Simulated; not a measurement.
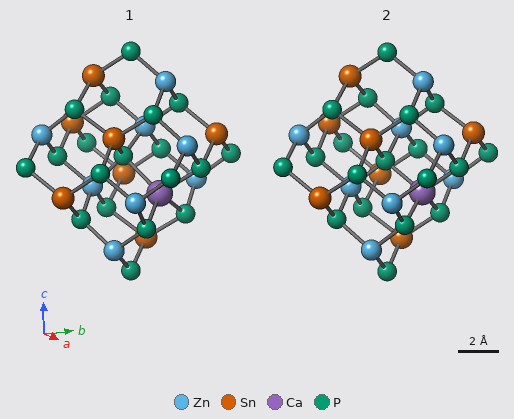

Two geometries of a defect cell of composition Zn₁₆Sn₁₅CaP₃₂, drawn at one scale. One is the start of a relaxation, the other its converged end. Style: ball-and-stick. Shown: the atoms within 5.8 Å of the atom that moves most (axes of the cell of the calculation (origin shifted)), from a free direction.

Computed with DFT, PBEsol, PAW, plane waves. Set-up: plane-wave cutoff 420 eV; k-point mesh 1 × 1 × 1; mesh shifted by (0.25, 0.25, 0.25); collinear spin; atoms relaxed in a fixed cell; force threshold 0.03 eV/Å; at most 80 steps.

Which one is relaxed?

Answer. Structure 1 is the relaxed one. The energy falls by 1.162 eV per cell of the calculation in 5 geometry steps. Largest force component: 1.4 eV/Å at the start, 0.013 eV/Å at the end. The largest move is that of a P atom, 0.37 Å roughly along [−1 −1 1]. Largest moves by element: P 0.37 Å, Ca 0.31 Å, Zn 0.10 Å, Sn 0.09 Å. The cell doesn't change. Among the contacts that change: Ca–P 2.501 → 2.730 Å, Ca–P 2.521 → 2.718 Å, P–Zn 2.406 → 2.316 Å, P–Zn 2.416 → 2.359 Å. Among the angles between lasting bonds that change: Zn–P–Ca 107.0° → 94.3°, P–Sn–P 110.7° → 101.2°, P–Ca–P 108.2° → 98.9°.

Cost: the PBEsol relaxation behind this (64 atoms in its input) took 6.9 s of wall time on one NVIDIA GB200 GPU, with 8 threads of Arm Neoverse V2. Command: `dft run in.yaml --threads 8 --pin off --max-ram 118750MiB --runs-dir r --events-out ev --progress --plain --backend cuda --devices 0, --max-vram 170GiB`. The host was shared, so the time is rough. The program was a development build.
